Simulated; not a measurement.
GaSiH6O2Cl: several calculations on one system

### Relaxation

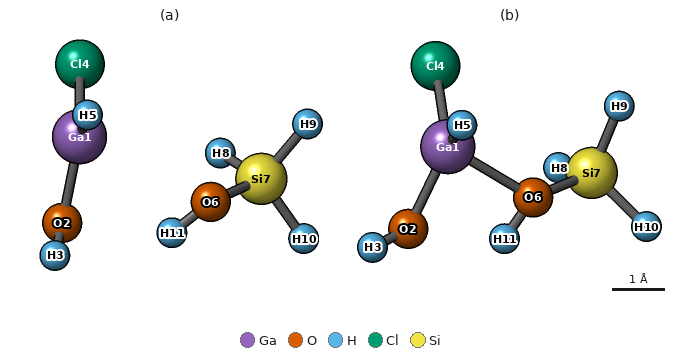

The structure of GaSiH6O2Cl before (left) and after (right) a relaxation, at one scale.

The picture is a ball-and-stick view, seen at a tilt.

The run was meant to prepare an end point of a later path (reaction) calculation, from a guessed geometry; whether the relaxed structure still is that end point isn't judged here.

Level of theory: RKS B3LYP/def2-SVP.

Input
```yaml
crystal:
  periodic: [false, false, false]
  atoms:
    - { symbol: Ga, position_ang: [-0.177693, -0.35157, -0.09904] }
    - { symbol: O, position_ang: [-0.599852, -0.713962, 1.609523] }
    - { symbol: H, position_ang: [-1.550771, -0.686581, 1.790904] }
    - { symbol: Cl, position_ang: [1.907452, -0.720878, -0.502011] }
    - { symbol: H, position_ang: [-1.195695, 0.066265, -1.196237] }
    - { symbol: O, position_ang: [0.424744, 2.032624, 1.585705] }
    - { symbol: Si, position_ang: [1.929229, 2.726071, 1.900549] }
    - { symbol: H, position_ang: [3.004827, 1.700764, 1.995393] }
    - { symbol: H, position_ang: [2.194403, 3.655531, 0.772716] }
    - { symbol: H, position_ang: [1.895894, 3.495374, 3.180247] }
    - { symbol: H, position_ang: [0.169263, 1.277662, 2.169851] }
basis:
  gaussian: { orbitals: def2-SVP }
hamiltonian:
  xc: b3lyp
relax:
  f_tol: 0.03
  max_steps: 50
```

Run as
```bash
dft run input.yaml --threads 4 --pin off --max-ram 5120MiB --backend cpu --events-out ev --progress --plain --runs-dir out
```

### Summarise the run.

The atom that moves furthest after the best rigid fit is H5 (0.71 Å). Largest moves by element: H 0.71 Å, Ga 0.59 Å, O 0.36 Å, Cl 0.30 Å, Si 0.23 Å. Some distances before and after: Ga1–O6 2.981 → 2.095 Å, Ga1–Si7 4.232 → 3.480 Å, Ga1–H11 2.815 → 2.307 Å, Ga1–Cl4 2.156 → 2.196 Å. New bonds form, among them: Ga1–O6 (2.98 → 2.09 Å). Among the angles between lasting bonds that change: Ga1–O2–H3 113.8° → 118.6°, Si7–O6–H11 115.8° → 120.2°, Cl4–Ga1–H5 123.2° → 119.1°. Among other motions, groups turn about Ga1–O2 by about 40°. Over 12 geometry steps the energy falls by 0.401 eV. The largest force component goes from 0.79 to 0.021 eV/Å. Cost: 34 s on 4 threads of Arm Neoverse V2 (shared host), peak memory 0.35 GiB.

Limits of the set-up: the start holds two separate molecules, 2.2 Å apart at their closest, whose relative position is a soft coordinate and is computed without a dispersion correction.

### Relaxation

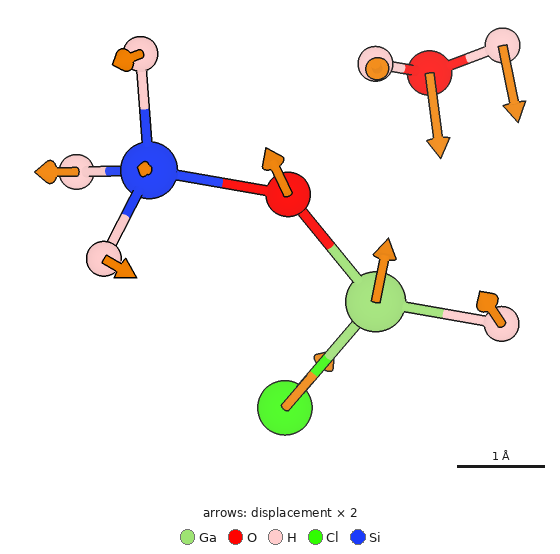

This is a relaxation of GaSiH6O2Cl. The starting structure is drawn; orange arrows show the displacements, 2 times their true length. The two geometries are superimposed by the best rigid fit.

A ball-and-stick model, seen at a tilt.

The run was meant to prepare an end point of a later path (reaction) calculation, from a guessed geometry; whether the relaxed structure still is that end point isn't judged here.

Level of theory: RKS B3LYP/def2-SVP.

Input file:
```yaml
crystal:
  periodic: [false, false, false]
  atoms:
    - { symbol: Ga, position_ang: [0.246651, 0.537797, -0.249449] }
    - { symbol: O, position_ang: [-0.589743, -0.653797, 2.344934] }
    - { symbol: H, position_ang: [-1.55303, -0.594936, 2.427378] }
    - { symbol: Cl, position_ang: [1.966231, -0.5191, -1.017807] }
    - { symbol: H, position_ang: [-1.169294, 0.452017, -0.867941] }
    - { symbol: O, position_ang: [0.612234, 1.712648, 1.056876] }
    - { symbol: Si, position_ang: [1.905083, 2.60535, 1.620628] }
    - { symbol: H, position_ang: [3.071588, 1.734488, 1.949067] }
    - { symbol: H, position_ang: [2.331901, 3.618389, 0.609738] }
    - { symbol: H, position_ang: [1.464289, 3.31251, 2.857405] }
    - { symbol: H, position_ang: [-0.28411, 0.275934, 2.47677] }
basis:
  gaussian: { orbitals: def2-SVP }
hamiltonian:
  xc: b3lyp
relax:
  f_tol: 0.03
  max_steps: 50
```

Run as
```bash
dft run input.yaml --threads 4 --pin off --max-ram 5120MiB --backend cpu --events-out ev --progress --plain --runs-dir out
```

Q: Describe the change and its energy.

A: The largest moves after the best rigid fit, 0.52 Å, are those of O2 and Cl4. By element the largest moves are Cl 0.52 Å, O 0.51 Å, H 0.47 Å, Ga 0.40 Å, Si 0.10 Å. Among the contacts that change: Ga1–O2 2.975 → 2.124 Å, Ga1–O6 1.795 → 1.831 Å, Ga1–Cl4 2.160 → 2.178 Å, O6–Si7 1.669 → 1.658 Å. New bonds form, among them: Ga1–O2 (2.97 → 2.12 Å). Bond angles that change, for instance: H3–O2–H11 103.8° → 107.2°, Cl4–Ga1–H5 124.0° → 121.5°. Among other motions, groups turn about Ga1–O6 by about 30°. After 11 geometry steps the energy has fallen by 10.5 kcal/mol. The largest force component goes from 0.83 to 0.025 eV/Å. Cost: 31 s on 4 threads of Arm Neoverse V2, with other jobs on the host, peak memory 0.36 GiB.

Limits of the set-up: the start holds two separate molecules, 2.2 Å apart at their closest, whose relative position is a soft coordinate and is computed without a dispersion correction.

### Path

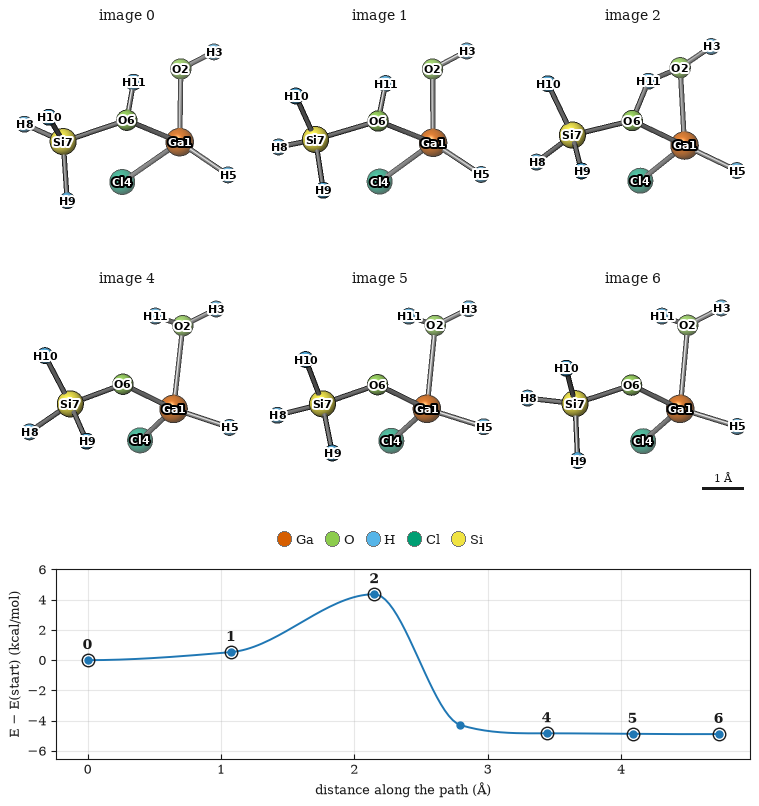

A search for the minimum-energy path of GaSiH6O2Cl by the nudged elastic band. Images are numbered from 0 (start) to 6 (end). Style: ball-and-stick. Shown at a tilt.

Computed with an electronic-structure code, RKS B3LYP/def2-SVP. Set-up: 5 movable images; climbing image; force threshold 0.05 eV/Å; iteration limit 60; starting path through a guess of the saddle point.

**Describe the mechanism and the energy profile.**

A hydrogen atom shifts from one atom to another. Breaking: O6–H11 (0.98 → 1.17 at the top → 2.09 Å). Forming: O2–H11 (1.94 → 1.28 at the top → 0.98 Å). The highest point, image 2, lies 4.4 kcal/mol above the start and 9.3 kcal/mol above the end; the end is at −4.9 kcal/mol relative to the start. The band converged in 17 iterations. The largest component of the band force went from 2.7 to 0.03 eV/Å. The climbing image converged on the top of the path. Its vibrational analysis gives 2 imaginary modes over 30i cm⁻¹, so it isn't confirmed as a transition state.

Cost: 3.2 min on 4 threads of Arm Neoverse V2, with other jobs on the host, peak memory 0.36 GiB.
